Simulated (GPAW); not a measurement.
# AlRh: crystal density minus free atoms

AlRh (space group Pm3̄m, No. 221); a = 3.011 Å. Plotted is the PBE density from GPAW (a 450 eV cutoff and 8 × 8 × 8 k-points) minus the superposed densities of free spherical atoms, in a plane that holds the shortest Rh–Al distance. The cell and the atoms were relaxed with PBE first. Red marks more electrons than in the free atoms, blue fewer; grey discs hide the 0.65 Å about each nucleus in or near the plane. Values under −0.09 e/Å³, found near nuclei, share the last colour.

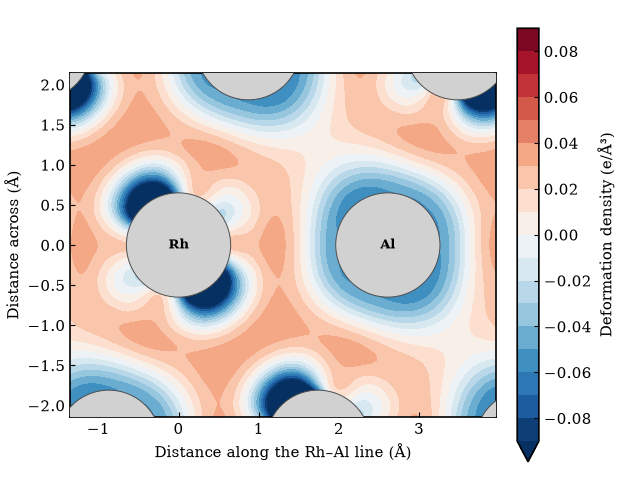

Rh and Al are 2.61 Å apart. Halfway between them the deformation density is 0.035 e/Å³. There is no strong ridge between the nuclei, as is usual for metals, whose bonding electrons are spread over the whole crystal. Counted over the region closer to an atom than to any other, the charges are Rh −0.04 e and Al +0.04 e (positive where electrons were lost). The run says nothing on whether this crystal structure is the stable one.

Values given without a source come from calculations.

The run (GPAW, SCF and density, PBE, AlRh, 2 atoms, k-mesh 8×8×8, cutoff 450 eV) took 16 s on 1 thread of Intel Xeon at 2.80GHz (Skylake/Cascade Lake), shared host.
